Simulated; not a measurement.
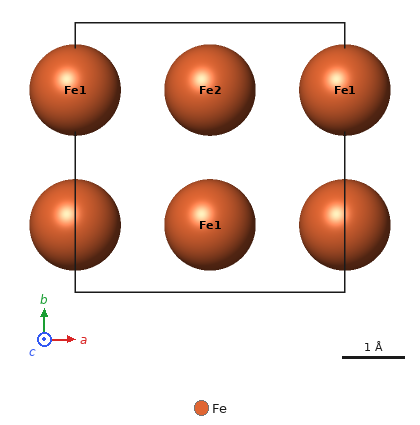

Figure 1. The starting structure (spheres-only view of the cell 2 times as large as that of the calculation, set on its symmetry axes, along the c axis; atoms are numbered from 1 in the order of the input).

Run report: Fe, geometry relaxation (part 1 of 3)

The run: geometry relaxation of Fe (2 atoms in the cell). Method and program: DFT, PBE, PAW with the program's default frozen-core files, scalar-relativistic, spin-polarised.

The structure was built on a prototype by a generator; it need not be a known phase. It belongs to a series of runs on one base structure; here: cell relaxed at zero pressure. Figures and captions count atoms from 1; the log counts them from 0 in places.

**The input**
```yaml
crystal:
  lattice:
    - [-2.1995065259, 2.1995065259, 1.2097285893]
    - [2.1995065259, -2.1995065259, 1.2097285893]
    - [2.1995065259, 2.1995065259, -1.2097285893]
  atoms:
    - { symbol: Fe, position: [-0.375, -0.125, -0.25], spin: 2.5 }
    - { symbol: Fe, position: [0.375, 0.125, 0.25], spin: 2.5 }
magnetization:
  spin_polarized: true
kpoints:
  mp_grid: { grid: [18, 18, 18] }
scf:
  occupations: { method: fermi_dirac, width: 0.05 }
hamiltonian:
  xc: pbe
  pseudopotentials: { kind: paw }
output:
  forces: true
  stress: true
relax:
  f_tol: 0.005
  max_steps: 40
  cell: {}
```

Launch command:
```bash
dft run input.yaml --threads 1 --pin off --max-ram 3072MiB --backend cpu --events-out ev --progress --plain --runs-dir out
```

**The program's output**
```
Engine: dft, aarch64-unknown-linux-gnu
Pseudopotentials: kind: paw
Pseudopotential: Fe, paw, valence charge 16, recommended cutoff 420 eV (normal), Fe.paw
Functional definition: PBE
  parameter kappa = 0.804
  parameter beta = 0.06672455060314922
  exchange = pbe_x(kappa = kappa, mu = beta*pi^2/3)
  correlation = pbe_c(beta = beta)
Crystal: 2 atoms, lattice volume = 23.410 Å³
Basis set: ecut = 420 eV, 453 PW (Γ), exchange–correlation on 48×48×48 points (8 copies of the dense FFT grid, shifted against one another)
Bands: 23, of which v1, the nominal top of the filled ones, is band 16 counted from 1 (15 counted from 0)
Symmetry: 16 space group operations
Space group: I41/amd (ITA 141), of the structure as read, at distance tolerance 2.9e-5 Å
Magnetic group: BNS 141.551 (UNI 1211), of the structure as read, at distance tolerance 2.9e-5 Å
k-points: 480 of 5832
Non-local potential: Fe, projectors of the file, l = 0: 3, l = 1: 2, l = 2: 3, l = 3: 1
PAW form: soft (Blöchl's): semilocal exchange-correlation on the pseudo side does not see the compensation charge
PAW one-centre angular grid: Fe, 590 points (default); XC on 64 Gauss nodes
Initial density: superposition of atomic densities (chi_scale 0.1, normalization cell)
Starting moments: Σ|m| = 5 μB on 2 of 2 sites
Initial wavefunctions: pseudopotential atomic-orbital guess
Functional: x = pbe(κ = 0.804, μ = 0.2195149727645171), c = pbe(β = 0.06672455060314922)
SCF iter   1: F=—  HF=-8958.806070 eV  |F-HF|=—  |Δ(HF+E_count)|=         —  Δρ=6.84e-2 (↑5.04e-2 ↓6.84e-2)  dr2=1.62e0  dr2_m=1.74e-1  M=4.548 μB ∫|m|=4.590 μB  β_m=0.30  ethr=3.10e-3  ⟨swp⟩=4.8  Hψ=81344  notcnv=0
Mixer restart at iter 1: flushing history
preconditioner: auto → none  [metal: Δε(μ)=0.001 eV  Ē_g=8.311 eV  σ=0.050 eV  W_gap=0.00  n_scr=8 (ndim 8)  ℏωp=30.7 eV  f_vac=0.000  D(μ)=2.41/eV (n_scr^D=36)  sad-step TF]
SCF iter   2: F=—  HF=-8958.480290 eV  |F-HF|=—  |Δ(HF+E_count)|=   3.26e-1  Δρ=3.85e-2 (↑1.39e-2 ↓3.85e-2)  dr2=1.63e-1  dr2_m=1.12e-1  M=4.597 μB ∫|m|=4.653 μB  β_m=0.39  ethr=3.10e-3  ⟨swp⟩=2.6  Hψ=39421  notcnv=0  defer=939
SCF iter   3: F=—  HF=-8959.241406 eV  |F-HF|=—  |Δ(HF+E_count)|=         —  Δρ=1.74e-2 (↑9.13e-3 ↓1.74e-2)  dr2=1.02e-2  dr2_m=3.32e-2  M=4.420 μB ∫|m|=4.499 μB  β_m=0.39  ethr=5.09e-4  ⟨swp⟩=2.1  Hψ=27750  notcnv=0  defer=939
Mixer restart at iter 3: flushing history
SCF iter   4: F=—  HF=-8959.543532 eV  |F-HF|=—  |Δ(HF+E_count)|=   3.02e-1  Δρ=1.20e-2 (↑6.34e-3 ↓1.20e-2)  dr2=1.22e-2  dr2_m=1.41e-2  M=4.405 μB ∫|m|=4.495 μB  β_m=0.70  ethr=3.18e-5  ⟨swp⟩=2.6  Hψ=41487  notcnv=0  defer=939
SCF iter   5: F=—  HF=-8959.843020 eV  |F-HF|=—  |Δ(HF+E_count)|=   2.99e-1  Δρ=1.22e-2 (↑1.22e-2 ↓3.30e-3)  dr2=1.44e-2  dr2_m=1.03e-2  M=4.278 μB ∫|m|=4.391 μB  β_m=0.59  ethr=3.18e-5  ⟨swp⟩=2.9  Hψ=48905  notcnv=0  defer=943
SCF iter   6: F=—  HF=-8959.835429 eV  |F-HF|=—  |Δ(HF+E_count)|=   7.59e-3  Δρ=3.11e-3 (↑3.11e-3 ↓3.01e-3)  dr2=6.35e-3  dr2_m=1.20e-4  M=4.335 μB ∫|m|=4.451 μB  β_m=0.65  ethr=3.18e-5  ⟨swp⟩=2.5  Hψ=46852  notcnv=0  defer=863
SCF iter   7: F=—  HF=-8959.839163 eV  |F-HF|=—  |Δ(HF+E_count)|=   3.73e-3  Δρ=1.35e-3 (↑1.35e-3 ↓6.93e-4)  dr2=5.92e-5  dr2_m=2.11e-4  M=4.299 μB ∫|m|=4.418 μB  β_m=0.77  ethr=1.98e-5  ⟨swp⟩=2.0  Hψ=35426  notcnv=0  defer=856
SCF iter   8: F=—  HF=-8959.839243 eV  |F-HF|=—  |Δ(HF+E_count)|=   7.95e-5  Δρ=5.07e-4 (↑5.07e-4 ↓2.55e-4)  dr2=8.26e-6  dr2_m=2.90e-5  M=4.298 μB ∫|m|=4.418 μB  β_m=0.83  ethr=1.85e-7  ⟨swp⟩=2.1  Hψ=29486  notcnv=0  defer=856
SCF iter   9: F=—  HF=-8959.839252 eV  |F-HF|=—  |Δ(HF+E_count)|=   8.96e-6  Δρ=1.02e-4 (↑1.02e-4 ↓4.48e-5)  dr2=4.32e-7  dr2_m=1.08e-6  M=4.297 μB ∫|m|=4.417 μB  β_m=0.91  ethr=2.58e-8  ⟨swp⟩=2.0  Hψ=28784  notcnv=0  defer=856
SCF iter  10: F=—  HF=-8959.839252 eV  |F-HF|=—  |Δ(HF+E_count)|=   1.27e-8  Δρ=7.66e-6 (↑7.66e-6 ↓2.91e-6)  dr2=3.75e-9  dr2_m=5.45e-9  M=4.297 μB ∫|m|=4.417 μB  β_m=0.93  ethr=1.35e-9  ⟨swp⟩=2.7  Hψ=36872  notcnv=0  defer=856
SCF iter  11: F=-8959.839252 eV  HF=-8959.839252 eV  |F-HF|=2.26e-10  |Δ(HF+E_count)|=   2.48e-9  Δρ=1.10e-6 (↑1.10e-6 ↓6.79e-7)  dr2=2.45e-10  dr2_m=3.86e-11  M=4.297 μB ∫|m|=4.417 μB  ethr=1.17e-11  ⟨swp⟩=1.3  Hψ=66281  notcnv=0
SCF 1 converged in 11 iterations: F = -8959.839252 eV  dr2 = 2.45e-10
  greatest PAW one-centre occupation: 1.002 electrons in one spin orbital (limit 2), on the Fe atom at site 1 (counted from 0), in its partial waves of l = 1
relax step   1: F+E_penalty+E_count = -8959.83925154 eV  Δ(F+E_penalty+E_count) = +0.000e0 eV  max|allowed force component| = 1.041e-17 eV/Å  Δτ_max = 0.0000 Å  P = +11.380 GPa  Ω = 23.410 Å³  (11 SCF iters, dr2 threshold 1.00e-7 eV, accepted)
Crystal: 2 atoms, lattice volume = 24.188 Å³
Basis set: ecut = 420 eV, 477 PW (Γ), exchange–correlation on 48×48×48 points (8 copies of the dense FFT grid, shifted against one another)
Initial density: handed on by an earlier stage of this run
Starting moments: Σ|m| = 5 μB on 2 of 2 sites; this step starts from the density that it was given
Initial wavefunctions: those handed on with the density
iter 1 solved again at ethr=7.08e-5 eV; its pass at ethr=3.10e-3 eV (dr2=2.27e-2 eV) is discarded
SCF iter   1: F=—  HF=-8959.892596 eV  |F-HF|=—  |Δ(HF+E_count)|=         —  Δρ=2.04e-2 (↑2.04e-2 ↓9.74e-3)  dr2=2.29e-2  dr2_m=4.89e-2  M=4.532 μB ∫|m|=4.663 μB  β_m=0.30  ethr=7.08e-5  ⟨swp⟩=1.0  Hψ=114520  notcnv=0
preconditioner: auto → none  [metal: Δε(μ)=0.002 eV  Ē_g=8.341 eV  σ=0.050 eV  W_gap=0.01  n_scr=8 (ndim 8)  ℏωp=30.2 eV  f_vac=0.000  D(μ)=2.52/eV (n_scr^D=36)]
SCF iter   2: F=—  HF=-8959.878730 eV  |F-HF|=—  |Δ(HF+E_count)|=   1.39e-2  Δρ=7.55e-3 (↑7.34e-3 ↓7.55e-3)  dr2=2.35e-4  dr2_m=1.21e-2  M=4.489 μB ∫|m|=4.620 μB  β_m=0.39  ethr=7.08e-5  ⟨swp⟩=2.1  Hψ=36148  notcnv=0
SCF iter   3: F=—  HF=-8959.882060 eV  |F-HF|=—  |Δ(HF+E_count)|=   3.33e-3  Δρ=5.96e-3 (↑5.96e-3 ↓4.97e-3)  dr2=2.21e-4  dr2_m=6.57e-3  M=4.516 μB ∫|m|=4.646 μB  β_m=0.55  ethr=7.35e-7  ⟨swp⟩=2.0  Hψ=42073  notcnv=0
SCF iter   4: F=—  HF=-8959.885258 eV  |F-HF|=—  |Δ(HF+E_count)|=   3.20e-3  Δρ=6.52e-4 (↑4.17e-4 ↓6.52e-4)  dr2=1.49e-4  dr2_m=2.83e-5  M=4.543 μB ∫|m|=4.671 μB  β_m=0.76  ethr=6.92e-7  ⟨swp⟩=2.0  Hψ=32921  notcnv=0
SCF iter   5: F=—  HF=-8959.885702 eV  |F-HF|=—  |Δ(HF+E_count)|=   4.44e-4  Δρ=1.48e-4 (↑1.44e-4 ↓1.48e-4)  dr2=1.31e-5  dr2_m=8.10e-7  M=4.551 μB ∫|m|=4.679 μB  β_m=0.88  ethr=4.64e-7  ⟨swp⟩=2.0  Hψ=29700  notcnv=0
SCF iter   6: F=—  HF=-8959.885752 eV  |F-HF|=—  |Δ(HF+E_count)|=   4.98e-5  Δρ=4.96e-5 (↑4.96e-5 ↓3.75e-5)  dr2=9.75e-7  dr2_m=1.65e-7  M=4.553 μB ∫|m|=4.681 μB  β_m=0.94  ethr=4.09e-8  ⟨swp⟩=2.4  Hψ=36944  notcnv=0
SCF iter   7: F=—  HF=-8959.885759 eV  |F-HF|=—  |Δ(HF+E_count)|=   6.83e-6  Δρ=3.09e-5 (↑3.09e-5 ↓7.51e-6)  dr2=2.08e-7  dr2_m=4.41e-8  M=4.553 μB ∫|m|=4.681 μB  β_m=0.97  ethr=3.05e-9  ⟨swp⟩=2.2  Hψ=37525  notcnv=0
SCF iter   8: F=—  HF=-8959.885759 eV  |F-HF|=—  |Δ(HF+E_count)|=   2.38e-7  Δρ=7.55e-6 (↑7.55e-6 ↓1.27e-6)  dr2=1.08e-8  dr2_m=2.81e-9  M=4.553 μB ∫|m|=4.682 μB  β_m=0.96  ethr=6.49e-10  ⟨swp⟩=2.5  Hψ=35430  notcnv=0
SCF iter   9: F=-8959.885759 eV  HF=-8959.885759 eV  |F-HF|=8.97e-10  |Δ(HF+E_count)|=   6.24e-9  Δρ=1.58e-6 (↑1.58e-6 ↓8.13e-7)  dr2=1.06e-9  dr2_m=3.91e-11  M=4.553 μB ∫|m|=4.682 μB  ethr=3.38e-11  ⟨swp⟩=1.4  Hψ=64742  notcnv=0
SCF 2 converged in 9 iterations: F = -8959.885759 eV  dr2 = 1.06e-9
relax step   2: F+E_penalty+E_count = -8959.88575893 eV  Δ(F+E_penalty+E_count) = -4.651e-2 eV  max|allowed force component| = 1.041e-17 eV/Å  Δτ_max = 0.0000 Å  P = +6.596 GPa  Ω = 24.188 Å³  energy of the carried Pulay correction = -4.903e-4 eV  (9 SCF iters, dr2 threshold 2.00e-7 eV, accepted)
Crystal: 2 atoms, lattice volume = 25.364 Å³
Basis set: ecut = 420 eV, 501 PW (Γ), exchange–correlation on 48×48×48 points (8 copies of the dense FFT grid, shifted against one another)
iter 1 solved again at ethr=1.10e-4 eV; its pass at ethr=3.10e-3 eV (dr2=3.51e-2 eV) is discarded
SCF iter   1: F=—  HF=-8959.937864 eV  |F-HF|=—  |Δ(HF+E_count)|=         —  Δρ=2.84e-2 (↑2.84e-2 ↓1.52e-2)  dr2=3.68e-2  dr2_m=1.08e-1  M=4.912 μB ∫|m|=5.056 μB  β_m=0.30  ethr=1.10e-4  ⟨swp⟩=1.0  Hψ=113597  notcnv=0
preconditioner: auto → none  [metal: Δε(μ)=0.003 eV  Ē_g=8.076 eV  σ=0.050 eV  W_gap=0.01  n_scr=8 (ndim 8)  ℏωp=29.5 eV  f_vac=0.000  D(μ)=2.23/eV (n_scr^D=20)]
SCF iter   2: F=—  HF=-8959.914300 eV  |F-HF|=—  |Δ(HF+E_count)|=   2.36e-2  Δρ=1.26e-2 (↑1.04e-2 ↓1.26e-2)  dr2=1.40e-3  dr2_m=3.04e-2  M=4.862 μB ∫|m|=5.004 μB  β_m=0.40  ethr=1.10e-4  ⟨swp⟩=2.3  Hψ=36818  notcnv=0
SCF iter   3: F=—  HF=-8959.921351 eV  |F-HF|=—  |Δ(HF+E_count)|=   7.05e-3  Δρ=1.24e-2 (↑1.24e-2 ↓7.05e-3)  dr2=5.33e-3  dr2_m=2.16e-2  M=4.922 μB ∫|m|=5.064 μB  β_m=0.41  ethr=4.37e-6  ⟨swp⟩=2.0  Hψ=44005  notcnv=0
SCF iter   4: F=—  HF=-8959.918414 eV  |F-HF|=—  |Δ(HF+E_count)|=   2.94e-3  Δρ=1.17e-3 (↑4.55e-4 ↓1.17e-3)  dr2=2.34e-4  dr2_m=1.25e-4  M=4.925 μB ∫|m|=5.066 μB  β_m=0.68  ethr=4.37e-6  ⟨swp⟩=2.2  Hψ=42317  notcnv=0  defer=16
SCF iter   5: F=—  HF=-8959.918407 eV  |F-HF|=—  |Δ(HF+E_count)|=   6.63e-6  Δρ=2.51e-4 (↑2.51e-4 ↓2.08e-4)  dr2=6.08e-7  dr2_m=1.20e-5  M=4.934 μB ∫|m|=5.075 μB  β_m=0.69  ethr=7.32e-7  ⟨swp⟩=1.7  Hψ=29160  notcnv=0  defer=16
SCF iter   6: F=—  HF=-8959.918407 eV  |F-HF|=—  |Δ(HF+E_count)|=   6.04e-7  Δρ=1.04e-4 (↑1.04e-4 ↓1.73e-5)  dr2=1.98e-6  dr2_m=5.91e-7  M=4.935 μB ∫|m|=5.076 μB  β_m=0.85  ethr=1.90e-9  ⟨swp⟩=2.0  Hψ=33937  notcnv=0  defer=16
SCF iter   7: F=—  HF=-8959.918407 eV  |F-HF|=—  |Δ(HF+E_count)|=   6.71e-7  Δρ=1.98e-5 (↑1.98e-5 ↓7.34e-6)  dr2=3.21e-8  dr2_m=4.17e-8  M=4.934 μB ∫|m|=5.076 μB  β_m=0.86  ethr=1.90e-9  ⟨swp⟩=2.0  Hψ=34307  notcnv=0  defer=16
SCF iter   8: F=-8959.918407 eV  HF=-8959.918407 eV  |F-HF|=7.79e-10  |Δ(HF+E_count)|=   8.24e-9  Δρ=1.82e-6 (↑1.82e-6 ↓8.14e-7)  dr2=1.26e-9  dr2_m=1.34e-10  M=4.934 μB ∫|m|=5.076 μB  ethr=1.00e-10  ⟨swp⟩=2.0  Hψ=69750  notcnv=0
SCF 3 converged in 8 iterations: F = -8959.918407 eV  dr2 = 1.26e-9
relax step   3: F+E_penalty+E_count = -8959.91840747 eV  Δ(F+E_penalty+E_count) = -3.265e-2 eV  max|allowed force component| = 3.469e-18 eV/Å  Δτ_max = 0.0000 Å  P = +1.117 GPa  Ω = 25.364 Å³  energy of the carried Pulay correction = -1.201e-3 eV  (8 SCF iters, dr2 threshold 2.00e-7 eV, accepted)
Crystal: 2 atoms, lattice volume = 25.617 Å³
Basis set: ecut = 420 eV, 509 PW (Γ), exchange–correlation on 48×48×48 points (8 copies of the dense FFT grid, shifted against one another)
iter 1 solved again at ethr=6.16e-6 eV; its pass at ethr=3.10e-3 eV (dr2=1.97e-3 eV) is discarded
SCF iter   1: F=—  HF=-8959.920030 eV  |F-HF|=—  |Δ(HF+E_count)|=         —  Δρ=5.40e-3 (↑5.40e-3 ↓2.43e-3)  dr2=1.85e-3  dr2_m=3.47e-3  M=5.000 μB ∫|m|=5.145 μB  β_m=0.65  ethr=6.16e-6  ⟨swp⟩=1.8  Hψ=110213  notcnv=0
preconditioner: auto → none  [metal: Δε(μ)=0.003 eV  Ē_g=8.012 eV  σ=0.050 eV  W_gap=0.02  n_scr=0 (ndim 8)  ℏωp=29.3 eV  f_vac=0.000  D(μ)=2.11/eV (n_scr^D=16)]
SCF iter   2: F=—  HF=-8959.919489 eV  |F-HF|=—  |Δ(HF+E_count)|=   5.41e-4  Δρ=2.32e-3 (↑2.32e-3 ↓1.59e-3)  dr2=2.30e-3  dr2_m=3.53e-5  M=4.976 μB ∫|m|=5.121 μB  β_m=0.39  ethr=5.79e-6  ⟨swp⟩=2.0  Hψ=43866  notcnv=0
SCF iter   3: F=—  HF=-8959.919094 eV  |F-HF|=—  |Δ(HF+E_count)|=   3.95e-4  Δρ=1.55e-3 (↑1.55e-3 ↓1.18e-3)  dr2=3.12e-5  dr2_m=4.32e-4  M=4.995 μB ∫|m|=5.140 μB  β_m=0.53  ethr=5.79e-6  ⟨swp⟩=2.9  Hψ=43026  notcnv=0
SCF iter   4: F=—  HF=-8959.919238 eV  |F-HF|=—  |Δ(HF+E_count)|=   1.44e-4  Δρ=4.09e-4 (↑2.68e-4 ↓4.09e-4)  dr2=6.92e-6  dr2_m=2.64e-5  M=4.997 μB ∫|m|=5.142 μB  β_m=0.76  ethr=9.75e-8  ⟨swp⟩=2.2  Hψ=30300  notcnv=0
SCF iter   5: F=—  HF=-8959.919322 eV  |F-HF|=—  |Δ(HF+E_count)|=   8.40e-5  Δρ=8.55e-5 (↑5.33e-5 ↓8.55e-5)  dr2=3.10e-7  dr2_m=1.09e-6  M=5.000 μB ∫|m|=5.145 μB  β_m=0.82  ethr=2.16e-8  ⟨swp⟩=2.4  Hψ=37567  notcnv=0
SCF iter   6: F=—  HF=-8959.919327 eV  |F-HF|=—  |Δ(HF+E_count)|=   5.30e-6  Δρ=1.41e-5 (↑3.96e-6 ↓1.41e-5)  dr2=4.79e-8  dr2_m=1.16e-8  M=5.000 μB ∫|m|=5.145 μB  β_m=0.91  ethr=9.68e-10  ⟨swp⟩=2.0  Hψ=37339  notcnv=0
SCF iter   7: F=-8959.919328 eV  HF=-8959.919328 eV  |F-HF|=2.27e-8  |Δ(HF+E_count)|=   4.20e-7  Δρ=7.21e-6 (↑7.21e-6 ↓5.02e-6)  dr2=2.79e-8  dr2_m=6.88e-10  M=5.000 μB ∫|m|=5.145 μB  ethr=1.50e-10  ⟨swp⟩=2.5  Hψ=78635  notcnv=0
SCF 4 converged in 7 iterations: F = -8959.919328 eV  dr2 = 2.79e-8
relax step   4: F+E_penalty+E_count = -8959.91932770 eV  Δ(F+E_penalty+E_count) = -9.202e-4 eV  max|allowed force component| = 1.388e-17 eV/Å  Δτ_max = 0.0000 Å  P = +0.027 GPa  Ω = 25.617 Å³  energy of the carried Pulay correction = -1.350e-3 eV  (7 SCF iters, dr2 threshold 2.00e-7 eV, accepted)
Crystal: 2 atoms, lattice volume = 25.622 Å³
iter 1 solved again at ethr=2.86e-9 eV; its pass at ethr=3.10e-3 eV (dr2=9.15e-7 eV) is discarded
SCF iter   1: F=—  HF=-8959.919326 eV  |F-HF|=—  |Δ(HF+E_count)|=         —  Δρ=1.09e-4 (↑1.09e-4 ↓4.94e-5)  dr2=7.80e-7  dr2_m=1.39e-6  M=5.002 μB ∫|m|=5.147 μB  β_m=0.65  ethr=2.86e-9  ⟨swp⟩=2.0  Hψ=107136  notcnv=0
preconditioner: auto → none  [metal: Δε(μ)=0.001 eV  Ē_g=8.005 eV  σ=0.050 eV  W_gap=0.00  n_scr=0 (ndim 8)  ℏωp=29.3 eV  f_vac=0.000  D(μ)=2.12/eV (n_scr^D=16)]
SCF iter   2: F=—  HF=-8959.919326 eV  |F-HF|=—  |Δ(HF+E_count)|=   2.20e-7  Δρ=4.82e-5 (↑4.82e-5 ↓3.27e-5)  dr2=9.84e-7  dr2_m=2.05e-8  M=5.001 μB ∫|m|=5.146 μB  β_m=0.39  ethr=2.44e-9  ⟨swp⟩=2.0  Hψ=37359  notcnv=0
SCF iter   3: F=—  HF=-8959.919326 eV  |F-HF|=—  |Δ(HF+E_count)|=   1.36e-7  Δρ=3.09e-5 (↑3.09e-5 ↓2.39e-5)  dr2=1.31e-8  dr2_m=1.73e-7  M=5.002 μB ∫|m|=5.147 μB  β_m=0.52  ethr=2.44e-9  ⟨swp⟩=2.9  Hψ=38535  notcnv=0
SCF iter   4: F=—  HF=-8959.919326 eV  |F-HF|=—  |Δ(HF+E_count)|=   9.40e-8  Δρ=8.79e-6 (↑6.08e-6 ↓8.79e-6)  dr2=3.04e-9  dr2_m=1.27e-8  M=5.002 μB ∫|m|=5.147 μB  β_m=0.76  ethr=4.09e-11  ⟨swp⟩=2.1  Hψ=30857  notcnv=0
SCF iter   5: F=—  HF=-8959.919326 eV  |F-HF|=—  |Δ(HF+E_count)|=   4.82e-8  Δρ=1.88e-6 (↑1.02e-6 ↓1.88e-6)  dr2=2.65e-10  dr2_m=4.50e-10  M=5.002 μB ∫|m|=5.147 μB  β_m=0.77  ethr=9.49e-12  ⟨swp⟩=2.3  Hψ=37498  notcnv=0
SCF iter   6: F=-8959.919326 eV  HF=-8959.919326 eV  |F-HF|=2.29e-10  |Δ(HF+E_count)|=   3.30e-9  Δρ=7.08e-7 (↑5.31e-7 ↓7.08e-7)  dr2=2.88e-10  dr2_m=9.79e-12  M=5.002 μB ∫|m|=5.147 μB  ethr=1.00e-12  ⟨swp⟩=1.9  Hψ=67455  notcnv=0
SCF 5 converged in 6 iterations: F = -8959.919326 eV  dr2 = 2.88e-10
relax step   5: F+E_penalty+E_count = -8959.91932574 eV  Δ(F+E_penalty+E_count) = +1.964e-6 eV  max|allowed force component| = 3.469e-18 eV/Å  Δτ_max = 0.0000 Å  P = +0.002 GPa  Ω = 25.622 Å³  energy of the carried Pulay correction = -1.353e-3 eV  (6 SCF iters, dr2 threshold 1.09e-8 eV, accepted)
Initial wavefunctions: pseudopotential atomic-orbital guess (no wavefunctions were taken with the density)
iter 1 solved again at ethr=1.13e-7 eV; its pass at ethr=3.10e-3 eV (dr2=3.63e-5 eV) is discarded
```

The run behind this (2 atoms in its input) took 4.9 min of wall time on one thread of Arm Neoverse V1, with a peak memory of 0.66 GiB. The host was shared, and the program was a development build.
